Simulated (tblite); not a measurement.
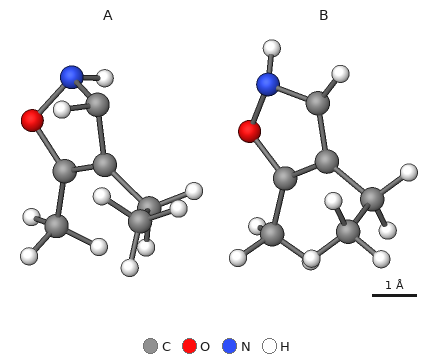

Two geometries of C$_{6}$H$_{10}$NO (multiplicity 2), drawn at one scale. One is the start of a relaxation, the other its converged end. The picture is a ball-and-stick view, seen from a free direction.

Computed with tblite 0.8.0, GFN2-xTB geometry optimisation, gas phase. 

Q: Which one is relaxed?

A: Structure B is the relaxed one. The atom that moves furthest after the best rigid fit is an H atom (1.72 Å). By element the largest moves are H 1.72 Å, N 0.50 Å, O 0.39 Å, C 0.38 Å. Near-neighbour distances that change, for instance: C–C 1.505 → 1.385 Å, C–N 1.469 → 1.404 Å, C–C 1.320 → 1.382 Å, C–H 1.111 → 1.068 Å. Bond angles that change, for instance: C–C–H 103.9° → 131.0°, N–C–H 106.5° → 119.6°, C–N–H 105.2° → 117.5°. Groups turn about C–C by about 60°, C–C by about 35°. The energy falls by 251.8 kJ/mol in 152 geometry steps.

The GFN2-xTB geometry optimisation behind this (18 atoms in its input) needed 1.4 s of wall time on one thread of Arm Neoverse N1, with a peak memory of 0.18 GiB. The host was shared, so the time is rough.
